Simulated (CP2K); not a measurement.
# C2H4Al2 (SMILES C=[C]1[AlH][AlH]1) at PM6

Aim: the vertical ionisation energy of C2H4Al2 at PM6, from 2 runs. 

The results are computed with CP2K 2026.2.

1 further run of the same task is left out (it didn't finish).

### 1 The system as given

The species is C2H4Al2 (8 atoms), meant as a singlet with charge 0. SMILES: `C=[C]1[AlH][AlH]1`. The shape comes from GFN2-xTB, which is rough for such elements, and wasn't checked as a minimum.

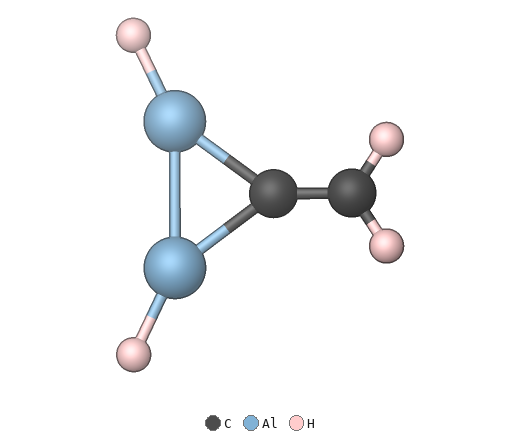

The structure, seen from a chosen angle (carbon dark grey, aluminium light blue, hydrogen pink).

### 2 Energy and forces at PM6

Contents of molecule.xyz:

```xyz
8

C     -0.497450     1.616110    -0.236090
C     -0.107960     0.352170    -0.040930
Al     1.576990    -0.886940     0.120900
Al    -0.810360    -1.604010     0.245220
H      0.199060     2.435460    -0.366370
H     -1.538180     1.914110    -0.276310
H      3.191740    -1.131390     0.141350
H     -2.013830    -2.695510     0.412220
```

Contents of job.py:

```python
import numpy as np
from ase.io import read
from ase.calculators.cp2k import CP2K

atoms = read("molecule.xyz")
atoms.set_cell([15.2, 15.1, 10.8])
atoms.center()
inp = """
&FORCE_EVAL
    METHOD QUICKSTEP
    &DFT
        CHARGE 0
        MULTIPLICITY 1
        &QS
            METHOD PM6
            EPS_DEFAULT 1.0E-10
            &SE
                &COULOMB
                    CUTOFF [angstrom] 50
                    RC_RANGE [angstrom] 0
                &END COULOMB
                &EXCHANGE
                    CUTOFF [angstrom] 50
                    RC_RANGE [angstrom] 0
                &END EXCHANGE
            &END SE
        &END QS
        &POISSON
            PERIODIC NONE
            POISSON_SOLVER ANALYTIC
        &END POISSON
        &SCF
            SCF_GUESS ATOMIC
            EPS_SCF 1.0E-06
            MAX_SCF 100
            ADDED_MOS 4
            &DIAGONALIZATION
                ALGORITHM STANDARD
            &END DIAGONALIZATION
            &MIXING
                METHOD DIRECT_P_MIXING
                ALPHA 0.4
            &END MIXING
        &END SCF
        &PRINT
            &MOMENTS
                PERIODIC F
                REFERENCE COM
                MAX_MOMENT 1
            &END MOMENTS
            &MO ON
                ENERGIES T
                OCCUPATION_NUMBERS T
                NDIGITS 6
                &EACH
                    QS_SCF 0
                &END EACH
                ADD_LAST NUMERIC
            &END MO
            &HIRSHFELD OFF
            &END HIRSHFELD
        &END PRINT
    &END DFT
    &SUBSYS
    &END SUBSYS
&END FORCE_EVAL
"""
calc = CP2K(command="cp2k.psmp -s", label="molecule", inp=inp, basis_set=None, basis_set_file=None, potential_file=None, pseudo_potential=None, xc=None, cutoff=None, max_scf=None, charge=None, uks=False,
            force_eval_method=None, print_level="LOW", poisson_solver=None, stress_tensor=False)
atoms.calc = calc
print("E / eV:", round(atoms.get_potential_energy(), 6))
forces = atoms.get_forces()
print(np.array2string(forces, precision=5, suppress_small=True))
print("largest force / (eV/A): %.4f" % np.linalg.norm(forces, axis=1).max())
```

Started as:

```bash
$ OMP_NUM_THREADS=1 python job.py
```

What it wrote:

```text
E / eV: -393.822337
[[ 0.71215 -2.31506  0.36136]
 [ 0.52418 -1.71487  0.20155]
 [-4.11688  0.14366  0.01655]
 [ 3.34159  2.38501 -0.37302]
 [-0.08292 -0.09805  0.01511]
 [ 0.12536 -0.03639  0.00486]
 [-1.42491  0.46496 -0.05226]
 [ 0.92143  1.17073 -0.17415]]
largest force / (eV/A): 4.1223
```

molecule.out:

```text
CP2K| version string:                                       CP2K version 2026.2
 CP2K| Input file name                                              molecule.inp

 GLOBAL| Basis set file name                                           BASIS_SET
 GLOBAL| Potential file name                                           POTENTIAL
 GLOBAL| Coordinate file name                                      __STD_INPUT__
 GLOBAL| Method name                                                        CP2K
 GLOBAL| Project name                                                   molecule
 GLOBAL| Run type                                                   ENERGY_FORCE
 GLOBAL| FFT library                                                       FFTW3
 GLOBAL| Diagonalization library                                       ScaLAPACK
 GLOBAL| Global print level                                                  LOW
 GLOBAL| Total number of message passing processes                             1
 GLOBAL| Number of threads for this process                                    1
 GLOBAL| CPU model name                                                  UNKNOWN

 GENERATE|  Preliminary Number of Bonds generated:                             0
 GENERATE|  Achieved consistency in connectivity generation.

 *** WARNING in qs_kind_types.F:2264 :: Information provided in the input ***
 *** file regarding BASIS for KIND <C> will be ignored!                   ***

 *** WARNING in qs_kind_types.F:2264 :: Information provided in the input ***
 *** file regarding BASIS for KIND <Al> will be ignored!                  ***

 *** WARNING in qs_kind_types.F:2264 :: Information provided in the input ***
 *** file regarding BASIS for KIND <H> will be ignored!                   ***

                                   2008 - 2015

 SEMIEMPIRICAL|                             Coulomb Integral cutoff/taper values
 SEMIEMPIRICAL| Cutoff [a.u.]                                             94.486
 SEMIEMPIRICAL| Taper  [a.u.]                                             94.486
 SEMIEMPIRICAL| Range  [a.u.]                                              0.000

 SEMIEMPIRICAL|                            Exchange Integral cutoff/taper values
 SEMIEMPIRICAL| Cutoff [a.u.]                                             94.486
 SEMIEMPIRICAL| Taper  [a.u.]                                             94.486
 SEMIEMPIRICAL| Range  [a.u.]                                              0.000

 TOTAL NUMBERS AND MAXIMUM NUMBERS

  Total number of            - Atomic kinds:                                   3
                             - Atoms:                                          8
                             - Shell sets:                                    14
                             - Shells:                                        14
                             - Primitive Cartesian functions:                 84
                             - Cartesian basis functions:                     32
                             - Spherical basis functions:                     30

  Maximum angular momentum of the orbital basis functions:                     2

 SCF PARAMETERS         Density guess:                                    ATOMIC
                        --------------------------------------------------------
                        max_scf:                                             100
                        max_scf_history:                                       0
                        max_diis:                                              4
                        --------------------------------------------------------
                        eps_scf:                                        1.00E-06
                        eps_scf_history:                                0.00E+00
                        eps_diis:                                       1.00E-01
                        eps_eigval:                                     1.00E-05
                        --------------------------------------------------------
                        level_shift [a.u.]:                             0.000000
                        added MOs                                         4    0
                        --------------------------------------------------------
                        Mixing method:                           DIRECT_P_MIXING
                        --------------------------------------------------------
                        No outer SCF

 Extrapolation method: initial_guess

 Number of electrons:                                                         18
 Number of occupied orbitals:                                                  9
 Number of molecular orbitals:                                                13

 Number of orbital functions:                                                 30
 Number of independent orbital functions:                                     30

 SCF WAVEFUNCTION OPTIMIZATION

  Step     Update method      Time    Convergence         Total energy    Change
  ------------------------------------------------------------------------------
     1 P_Mix/Diag. 0.40E+00    0.0     0.90978175        -9.6189467743 -9.62E+00
     2 P_Mix/Diag. 0.40E+00    0.0     0.55331881       -11.1958168936 -1.58E+00
     3 P_Mix/Diag. 0.40E+00    0.0     0.33503870       -12.3704807683 -1.17E+00
     4 P_Mix/Diag. 0.40E+00    0.0     0.20337089       -13.1608519708 -7.90E-01
     5 P_Mix/Diag. 0.40E+00    0.0     0.12384749       -13.6667619616 -5.06E-01
     6 P_Mix/Diag. 0.40E+00    0.0     0.07572010       -13.9820443845 -3.15E-01
     7 DIIS/Diag.  0.30E-02    0.0     0.06045373       -14.1755845589 -1.94E-01
     8 DIIS/Diag.  0.10E-02    0.0     0.00717915       -14.4726881843 -2.97E-01
     9 DIIS/Diag.  0.19E-02    0.0     0.00608895       -14.4726513015  3.69E-05
    10 DIIS/Diag.  0.10E-02    0.0     0.00779182       -14.4726855283 -3.42E-05
    11 DIIS/Diag.  0.19E-03    0.0     0.00108491       -14.4727042370 -1.87E-05
    12 DIIS/Diag.  0.59E-04    0.0     0.00040306       -14.4727050602 -8.23E-07
    13 DIIS/Diag.  0.17E-04    0.0     0.00013395       -14.4727051932 -1.33E-07
    14 DIIS/Diag.  0.73E-05    0.0     0.00007780       -14.4727052059 -1.27E-08
    15 DIIS/Diag.  0.12E-05    0.0     0.00000548       -14.4727052087 -2.81E-09
    16 DIIS/Diag.  0.75E-06    0.0     0.00000261       -14.4727052087 -3.25E-11
    17 DIIS/Diag.  0.16E-06    0.0     0.00000026       -14.4727052087 -6.53E-12

  *** SCF run converged in    17 steps ***

  Core-core repulsion energy [eV]:                            737.84816932794797
  Core Hamiltonian energy [eV]:                              -625.36675382148383
  Two-electron integral energy [eV]:                        -1012.60750476699263
  Electronic energy [eV]:                                   -1131.67050620498026

  Total energy [eV]:                                         -393.82233687703223

  Atomic reference energy [eV]:                               402.26747463873284
  Heat of formation [kcal/mol]:                               194.74951873064063

 MO| EIGENVALUES AND OCCUPATION NUMBERS
 MO|
 MO|  Index      Eigenvalue [a.u.]        Eigenvalue [eV]             Occupation
 MO|      1              -0.904657             -24.616963               2.000000
 MO|      2              -0.661391             -17.997370               2.000000
 MO|      3              -0.522192             -14.209575               2.000000
 MO|      4              -0.518939             -14.121051               2.000000
 MO|      5              -0.486249             -13.231521               2.000000
 MO|      6              -0.457084             -12.437895               2.000000
 MO|      7              -0.352270              -9.585750               2.000000
 MO|      8              -0.300545              -8.178239               2.000000
 MO|      9              -0.263146              -7.160557               2.000000
 MO|     10              -0.003510              -0.095515               0.000000
 MO|     11               0.046133               1.255348               0.000000
 MO|     12               0.053487               1.455452               0.000000
 MO|     13               0.087652               2.385122               0.000000
 MO| Sum:                                                              18.000000
 MO| E(Fermi):           -0.263146 a.u.         -7.160557 eV
 MO| Band gap:            0.259636 a.u.          7.065042 eV

 SE_DIPOLE| Dipole type                                             non-periodic
 SE_DIPOLE| Moment [a.u.]          -0.14049765       0.45900611      -0.06095766
 SE_DIPOLE| Moment [Debye]         -0.35710937       1.16667705      -0.15493889
 SE_DIPOLE| Derivative [a.u.]       0.00000000       0.00000000       0.00000000

 ENERGY| Total FORCE_EVAL ( QS ) energy [hartree]            -14.472705208711783

 -------------------------------------------------------------------------------
 -                                                                             -
 -                                T I M I N G                                  -
 -                                                                             -
 -------------------------------------------------------------------------------
 SUBROUTINE                       CALLS  ASD         SELF TIME        TOTAL TIME
                                MAXIMUM       AVERAGE  MAXIMUM  AVERAGE  MAXIMUM
 CP2K                                 1  1.0    0.091    0.091    0.157    0.157
 qs_forces                            1  2.0    0.000    0.000    0.048    0.048
 qs_energies                          1  3.0    0.000    0.000    0.043    0.043
 scf_env_do_scf                       1  4.0    0.000    0.000    0.041    0.041
 scf_env_do_scf_inner_loop           17  5.0    0.001    0.001    0.041    0.041
 qs_scf_new_mos                      17  6.0    0.000    0.000    0.026    0.026
 calculate_dm_sparse                 17  7.0    0.000    0.000    0.015    0.015
 cp_dbcsr_plus_fm_fm_t               17  8.0    0.000    0.000    0.015    0.015
 rebuild_ks_matrix                   18  6.8    0.000    0.000    0.012    0.012
 build_se_fock_matrix                18  7.8    0.000    0.000    0.012    0.012
 dbcsr_multiply_generic              17  9.0    0.001    0.001    0.012    0.012
 read_input                           1  2.0    0.007    0.007    0.011    0.011
 qs_ks_update_qs_env                 17  6.0    0.000    0.000    0.011    0.011
 build_fock_matrix_coulomb           18  8.8    0.003    0.003    0.007    0.007
 make_m2s                            34 10.0    0.000    0.000    0.006    0.006
 -------------------------------------------------------------------------------

 -------------------------------------------------------------------------------
```

Wall time 1.5 s (1 thread of Arm Neoverse N1, shared host); peak memory 0.14 GiB.

(Part 1 of 2 ends here.)
